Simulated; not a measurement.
**Single-point calculation of PbTe**

System: PbTe (Pm-3m, 2 atoms in the cell).
Method: DFT, PBE, all-electron PAW with datasets made for the crystal, scalar-relativistic, no spin polarisation.

It belongs to a series of runs on one base structure; here: volume scaled by 1, crystal datasets.

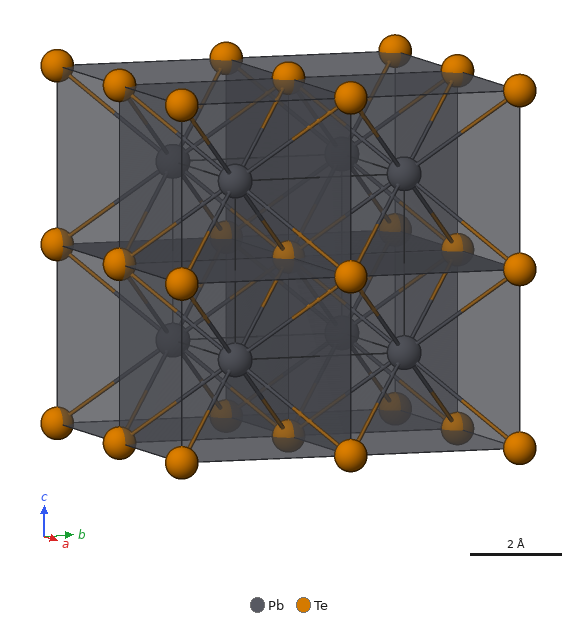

The input geometry (polyhedral view of the cell of the calculation, seen slightly off an axis; polyhedra are completed across the faces of the cell).

Input
```yaml
crystal:
  lattice:
    - [3.9961849834, 0.0, 0.0]
    - [0.0, 3.9961849834, 0.0]
    - [0.0, 0.0, 3.9961849834]
  atoms:
    - { symbol: Pb, position: [0.0, 0.0, 0.0] }
    - { symbol: Te, position: [0.5, 0.5, 0.5] }
kpoints:
  mp_grid: { grid: [11, 11, 11] }
scf:
  occupations: { method: fermi_dirac, width: 0.1 }
hamiltonian:
  xc: pbe
  pseudopotentials: { kind: all_electron, datasets: crystal }
output:
  forces: true
  stress: true
  eigenvalues: true
```

Machine: 1 thread of Intel Xeon (Granite Rapids), 64 GiB of memory available, shared host.

Command:
```bash
dft run input.yaml --threads 1 --pin off --max-ram 2048MiB --backend cpu --events-out ev --progress --plain --runs-dir out
```

What the program printed
```
hamiltonian.pseudopotentials.datasets: crystal makes datasets for this crystal and solves the spheres of its atoms anew in each pass: cutoff 240.0 eV, the density's 960.0 eV; recipe 85b676b594d9.33, for an error of 0.50 meV an atom under PBE, 1.0 meV for the cell; an energy difference from a run of another recipe may be off by several times the error for the cell, under r2SCAN by more, where some 0.1 meV an atom stays at smaller errors; Te in spheres of 1.376 Å, 6 of its electrons in bands, 10 on its site; Pb in spheres of 1.376 Å, 14 of its electrons in bands; only band paths and densities of states list, in semicore columns, the levels of the semicore shells that are solved separately: 4d of Te
Engine: dft, x86_64-unknown-linux-gnu
Pseudopotentials: kind: all_electron
Pseudopotential: Pb, paw, valence charge 14, recommended cutoff 240 eV (normal), crystal/all_electron/pbe/scalar/gaussian/Pb, Koelling and Harmon's equation, gaussian nucleus
Pseudopotential: Te, paw, valence charge 16, recommended cutoff 240 eV (normal), crystal/all_electron/pbe/scalar/gaussian/Te, Koelling and Harmon's equation, gaussian nucleus
Functional definition: PBE
  parameter kappa = 0.804
  parameter beta = 0.06672455060314922
  exchange = pbe_x(kappa = kappa, mu = beta*pi^2/3)
  correlation = pbe_c(beta = beta)
Crystal: 2 atoms, lattice volume = 63.817 Å³
Basis set: ecut = 240 eV, 515 PW (Γ), exchange–correlation on 48×48×48 points (8 copies of the dense FFT grid, shifted against one another)
Bands: 14, of which v1, the nominal top of the filled ones, is band 10 counted from 1 (9 counted from 0)
Symmetry: 48 space group operations
Space group: Pm-3m (ITA 221), of the structure as read, at distance tolerance 4.0e-5 Å
k-points: 56 of 1331
Non-local potential: Pb, projectors of the file, l = 0: 1, l = 1: 1, l = 2: 2
Non-local potential: Te, projectors of the file, l = 0: 1, l = 1: 1
PAW form: soft (Blöchl's): semilocal exchange-correlation on the pseudo side does not see the compensation charge
PAW one-centre angular grid: Pb, 590 points (default); XC on its mesh's 1809 points in the sphere
PAW one-centre angular grid: Te, 110 points (default); XC on its mesh's 1857 points in the sphere
Initial density: superposition of atomic densities (neutral atoms: chi_scale 0, normalization atom)
Initial wavefunctions: pseudopotential atomic-orbital guess
Functional: x = pbe(κ = 0.804, μ = 0.2195149727645171), c = pbe(β = 0.06672455060314922)
iter 1 solved again at ethr=3.63e-3 eV; its pass at ethr=1.00e-1 eV (dr2=7.27e-1 eV) is discarded
SCF iter   1: F=—  HF=-752951.545211 eV  |F-HF|=—  |Δ(HF+E_count)|=         —  Δρ=1.96e-2  dr2=7.29e-1  ethr=3.63e-3  ⟨swp⟩=4.5  Hψ=4462  notcnv=0
preconditioner: auto → Kerker (q_TF=auto, 2.249 Å⁻¹)  [metal: Δε(μ)=0.061 eV  Ē_g=14.366 eV  σ=0.100 eV  W_gap=0.15  n_scr=18 (ndim 8)  ℏωp=20.8 eV  f_vac=0.000  D(μ)=0.80/eV (n_scr^D=0)]
SCF iter   2: F=—  HF=-752951.399225 eV  |F-HF|=—  |Δ(HF+E_count)|=   1.46e-1  Δρ=1.07e-2  dr2=2.16e-1  ethr=3.63e-3  ⟨swp⟩=2.4  Hψ=1593  notcnv=0  defer=1
iter 3 solved again at ethr=5.58e-5 eV; its pass at ethr=1.08e-3 eV (dr2=1.12e-2 eV) is discarded
SCF iter   3: F=—  HF=-752951.343232 eV  |F-HF|=—  |Δ(HF+E_count)|=   5.60e-2  Δρ=3.41e-3  dr2=1.12e-2  ethr=5.58e-5  ⟨swp⟩=2.0  Hψ=3388  notcnv=0
SCF iter   4: F=—  HF=-752951.340105 eV  |F-HF|=—  |Δ(HF+E_count)|=   3.13e-3  Δρ=7.84e-4  dr2=7.27e-4  ethr=5.58e-5  ⟨swp⟩=2.6  Hψ=1406  notcnv=0
SCF iter   5: F=—  HF=-752951.342369 eV  |F-HF|=—  |Δ(HF+E_count)|=   2.26e-3  Δρ=2.48e-4  dr2=3.56e-5  ethr=3.63e-6  ⟨swp⟩=3.0  Hψ=1860  notcnv=0
SCF iter   6: F=—  HF=-752951.342391 eV  |F-HF|=—  |Δ(HF+E_count)|=   2.21e-5  Δρ=9.92e-5  dr2=7.01e-6  ethr=1.78e-7  ⟨swp⟩=2.6  Hψ=1402  notcnv=0
SCF iter   7: F=—  HF=-752951.342394 eV  |F-HF|=—  |Δ(HF+E_count)|=   3.83e-6  Δρ=1.98e-5  dr2=3.53e-7  ethr=3.51e-8  ⟨swp⟩=3.0  Hψ=1651  notcnv=0
SCF iter   8: F=-752951.342394 eV  HF=-752951.342395 eV  |F-HF|=3.59e-8  |Δ(HF+E_count)|=   3.28e-8  Δρ=6.64e-6  dr2=5.02e-8  ethr=1.76e-9  ⟨swp⟩=3.0  Hψ=1598  notcnv=0
SCF 1 converged in 8 iterations: F = -752951.342394 eV  dr2 = 5.02e-8
  Residual-converged pass: ⟨swp⟩=3.3  Hψ=1919  notcnv=0  max |occ|·‖R‖ = 5.3e-6 eV (tolerance 5.3e-6 eV)  dr2=5.06e-8  dr2_onsite=3.67e-8  max |Δocc| = 6.5e-8
  greatest PAW one-centre occupation: 0.978 electrons in one spin orbital (limit 2), on the Pb atom at site 0 (counted from 0), in its partial waves of l = 2
SCF converged after 8 iterations
Free energy (F): -752951.342394 eV
Harris-Foulkes:  -752951.342394 eV  (|F-HF|=3.59e-8)
Internal energy: -752951.302517 eV  (E = F + TS)
E sigma→0 (E₀):  -752951.322456 eV
Entropy (-TS):   -0.039877 eV (-19.939 meV/atom)
Past the cutoff: the bands carry plane waves up to 1.75 times it, of which those up to 1.5 times it add -0.000395 eV an atom, each by itself; the spheres take 0.000596 eV an atom off the energy for waves past 1.75 times it
By the cutoff:   a pressure is off by up to 0.008 GPa (1.2 times the spheres' own share and the shells' term, over an atom's volume, and 0.004 GPa: a bound that held against runs at twice the plane waves)
Past the cutoffs: a stress includes 0.0020 GPa for waves and charges beyond them, in addition to the slope of what the spheres take
In the spheres:  the bands' charges fall short by 1.6e-7 e at most (sound up to 1e-3), those of shells solved beside the bands by 3.6e-7 e (sound up to 5e-4)
Fermi energy:    12.940482 eV
--- Per-component energies (eV) ---
  E_band       = 38.929037
  E_kinetic    = 219.486744
  E_local      = -2225.335010  (includes V_loc(G=0)·N_el)
  E_nonlocal   = 380.919315
  E_hartree    = 1039.027247
  E_xc         = -171.157363
  E_vxc        = -192.442870  (∫ρ·V_xc dr)
  E_paw        = -757035.874436  (= ΣΔE_a)
  E_vpaw       = -8021.245324  (= ΣTr[D̂ρ^β])
  E_ewald      = -2957.854708
  E_smearing   = -0.039877  (= −TS)
  E_closure    = 7799.485695  (closes the sum)
  Σ components = -752951.342394   (vs F -752951.342394, Δ=0.00e0)
  The terms above E_closure are by the made datasets' own strengths, without shells solved beside the bands.
--- Forces (eV/Å), atoms counted from 1 ---
  atom   1  Pb    -0.00000000    -0.00000000    -0.00000000
  atom   2  Te     0.00000000     0.00000000    -0.00000000
  max |Σ_I F_I| component: 1.22e-30 eV/Å
--- Stress (GPa, compression-positive) ---
        0.052340       0.000000       0.000000
        0.000000       0.052340       0.000000
        0.000000       0.000000       0.052340
  P = ⅓ Tr σ = 0.0523 GPa (0.523 kbar)
  It holds what live shells' own plane waves past their cutoff add
--- Band table (eV; the first three rows and the last of 56) ---
  k-point 0: bands = ["-4.1680", "-4.1680", "-4.0844", "-4.0844", "-4.0844", "0.7908", "6.2294", "11.4036", "11.4036", "11.4036", "17.0002", "17.0002", "18.2556", "18.2556"]
  k-point 1: bands = ["-4.1677", "-4.1624", "-4.0865", "-4.0865", "-4.0843", "0.8570", "6.0903", "11.3340", "11.4779", "11.4779", "17.0602", "17.2064", "17.9608", "18.0377"]
  k-point 2: bands = ["-4.1669", "-4.1475", "-4.0920", "-4.0920", "-4.0839", "1.0520", "5.6932", "11.2557", "11.6950", "11.6950", "16.4426", "17.2388", "17.4554", "17.4554"]
  k-point 55: bands = ["-4.1383", "-4.1375", "-4.1375", "-4.0563", "-4.0563", "3.2187", "5.7855", "10.2164", "10.4144", "10.4144", "12.1250", "12.1250", "12.5201", "25.7405"]
  guard bands above this table: 0 of the run's 14 bands, where the rule asks 2: the bands that hold charge and the lowest empty level above them stay in the table. A level can be missing at the table's top as with no guard band: raise scf.n_extra_bands
```

Key numbers

```csv
quantity,value
outcome,converged
space group (tolerance 0.01 Å),Pm-3m (221)
electrons in bands (core shells apart),20
free energy,−752951.3424 eV
Fermi energy,12.940 eV
pressure,0.05 GPa
largest force (length of the vector),under 0.001 eV/Å
wall time,5.8 s
peak memory,0.55 GiB
```

Remarks

Spin–orbit coupling is left out, which matters for Pb.
